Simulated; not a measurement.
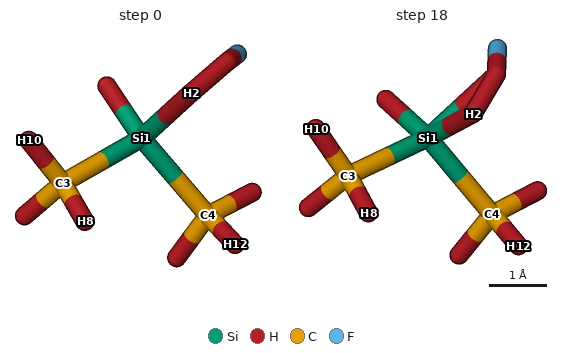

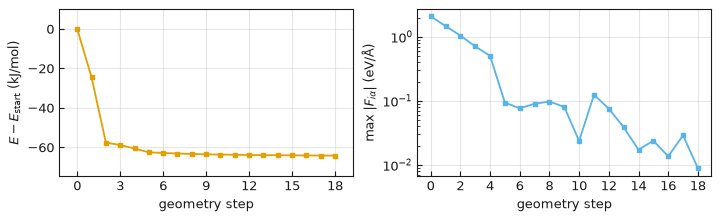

First and last geometry of a saddle-point search of C2H9FSi, with the history of the run. A stick model, seen at a tilt.

Level of theory: RKS PBE0-D4/def2-SVP.

Input
```yaml
crystal:
  periodic: [false, false, false]
  atoms:
    - {symbol: Si, position_ang: [0.081700, 0.218300, 0.458500]}
    - {symbol: H, position_ang: [1.811600, -0.436400, 0.070600]}
    - {symbol: C, position_ang: [-0.674200, -1.519200, 0.705400]}
    - {symbol: C, position_ang: [-0.563300, 0.941100, -1.164100]}
    - {symbol: H, position_ang: [-0.059500, 0.954200, 1.702300]}
    - {symbol: H, position_ang: [2.234400, 0.490500, 0.102900]}
    - {symbol: F, position_ang: [1.785800, 1.725400, 0.332100]}
    - {symbol: H, position_ang: [-0.569600, -2.145200, -0.176800]}
    - {symbol: H, position_ang: [-1.735900, -1.449600, 0.926900]}
    - {symbol: H, position_ang: [-0.208600, -2.045100, 1.534100]}
    - {symbol: H, position_ang: [-0.190800, 1.947100, -1.319300]}
    - {symbol: H, position_ang: [-0.262600, 0.337900, -2.016400]}
    - {symbol: H, position_ang: [-1.649000, 0.981000, -1.156300]}
basis:
  gaussian: {orbitals: def2-SVP}
hamiltonian: {xc: pbe0, dispersion: d4}
saddle:
  max_steps: 30
```

Command:
```bash
dft run in.yaml --threads 4 --pin off --events-out ev --progress --plain --max-ram 9574MiB
```

### Read the history and describe the run.

The run was cut off at its time limit before the relaxation converged, so the last structure is only a point on the way. The input was poor on purpose: no mode guess. F7 moves most after the best rigid fit: 0.44 Å. Largest moves by element: F 0.44 Å, H 0.36 Å, C 0.16 Å, Si 0.09 Å. Some distances before and after: Si1–H6 2.199 → 1.854 Å, Si1–F7 2.278 → 1.998 Å, H6–F7 1.334 → 1.153 Å, Si1–H2 1.890 → 1.734 Å. Bond angles that change, for instance: C4–Si1–H5 120.6° → 112.2°, C3–Si1–H5 108.2° → 102.3°, C3–Si1–C4 108.9° → 112.5°. The energy falls by 64.1 kJ/mol in 18 geometry steps. The largest force component goes from 2.1 to 0.0089 eV/Å. The run took 2.5 min on 4 threads of Arm Neoverse N1 (shared host).

```tsv
step	E − E(0), kJ/mol	largest force component, eV/Å
0	0.00	2.0872
1	-24.46	1.4735
2	-57.52	1.0460
3	-58.81	0.7089
4	-60.53	0.5047
5	-62.51	0.0941
6	-62.78	0.0765
7	-63.10	0.0901
8	-63.32	0.0976
9	-63.53	0.0806
10	-63.63	0.0236
11	-63.73	0.1244
12	-63.84	0.0758
13	-63.90	0.0387
14	-63.96	0.0173
15	-64.04	0.0239
16	-64.06	0.0136
17	-64.11	0.0290
18	-64.14	0.0089
```
